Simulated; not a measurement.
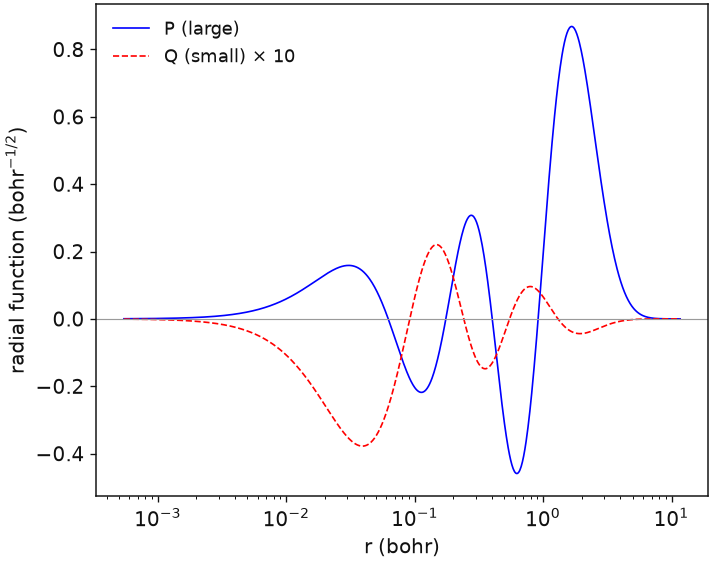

U⁺ (Z = 92, 91 electrons); electrons: [Rn] 5f3 7s2 (open shells shared over both j by 2j + 1). All numbers are computed, not measured: Dirac Kohn-Sham, PBE, spin-unpolarised, spherical densities, finite nucleus (the in-house radial solver).

```
Z 92
configuration [Rn] 5f3 7s2
relativity Dirac
functional pbe,pbe
spin unpolarised
j_filling average
nucleus finite rms 5.8571 fm
c 137.035999084
```

The plot shows the large and small radial components of one occupied spinor.

> Which spinor (n, l, j) is it?

It is 6p3/2. The spinor has κ = −2: the large component has l = 1 and 4 radial nodes (r = 0.0623, 0.175, 0.402 and 0.914 bohr), the small one has l = 2. The small component carries 0.018 % of the norm; ⟨r⟩ = 1.88 bohr and the eigenvalue is −28.3 eV. The nodes of P give n − l − 1 and its extent picks the shell; Q has as many nodes as P for κ < 0 and one more for κ > 0.

Timing: the run behind this took 0.2 s on one thread (processor not recorded).
